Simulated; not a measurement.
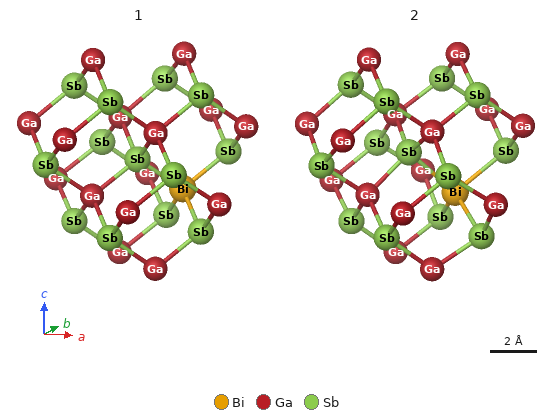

Two geometries of a defect cell of composition Bi2Ga30Sb32, drawn at one scale. One is the start of a relaxation, the other its converged end. The picture is a ball-and-stick view of the atoms within 5.8 Å of the atom that moves most (axes of the cell of the calculation (origin shifted)), seen slightly off an axis.

Computed with DFT, PBEsol, PAW, plane waves. (plane-wave cutoff 420 eV; k-point mesh 1 × 1 × 1; mesh shifted by (0.25, 0.25, 0.25); no spin polarisation; atoms relaxed in a fixed cell; force threshold 0.03 eV/Å; at most 80 steps)

Which geometry has the lower energy?

Structure 2 is the relaxed one. The atom that moves furthest is a Sb atom (0.41 Å along [−1 −1 2]). Largest moves by element: Sb 0.41 Å, Bi 0.22 Å, Ga 0.15 Å. The cell stays as it was. Some distances before and after: Bi–Sb 2.603 → 2.950 Å, Bi–Sb 2.652 → 2.950 Å, Ga–Sb 2.698 → 2.609 Å, Ga–Sb 2.670 → 2.609 Å. Bond angles that change, for instance: Bi–Sb–Ga 111.4° → 96.3°, Ga–Sb–Ga 108.4° → 118.7°, Sb–Ga–Sb 109.7° → 100.6°. The energy falls by 3.818 eV per cell of the calculation in 7 geometry steps. Largest force component: 2.7 eV/Å at the start, 0.013 eV/Å at the end. The run took 8.1 s on 1 × NVIDIA GB200 with 8 threads of Arm Neoverse-V2, peak memory 2.3 GiB.
